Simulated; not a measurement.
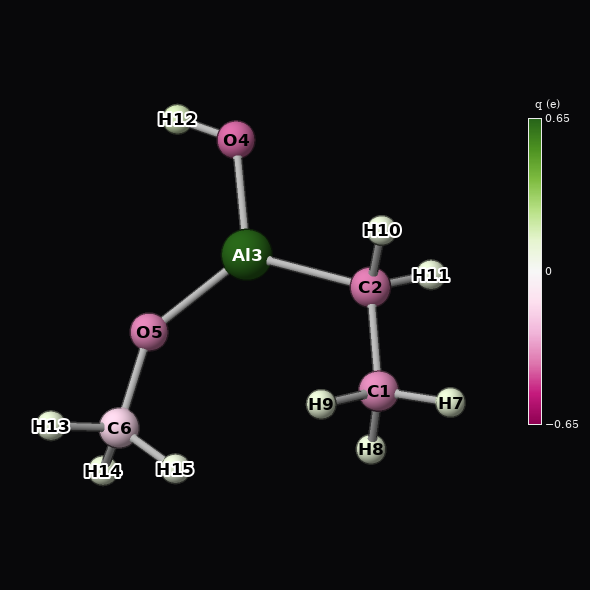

Atoms are coloured by their Mulliken charges. The geometry was computed by an optimisation with PBE0-D4/def2-TZVP. Method: RKS ωB97M-V/def2-TZVPP.

Give the Mulliken charges atom by atom.

```tsv
atom	value (e)
C1	−0.34
C2	−0.37
Al3	0.64
O4	−0.40
O5	−0.36
C6	−0.16
H7	0.11
H8	0.10
H9	0.10
H10	0.11
H11	0.11
H12	0.16
H13	0.11
H14	0.11
H15	0.09
```

Mulliken values depend strongly on the basis set and can even reverse the polarity of a bond.

The wB97M-V/def2-TZVPP single point behind this (15 atoms in its input) took 13 s of wall time on one NVIDIA H100 GPU, with 2 threads of AMD EPYC 7R13. The host and GPU were shared with other jobs. The program was a development build.
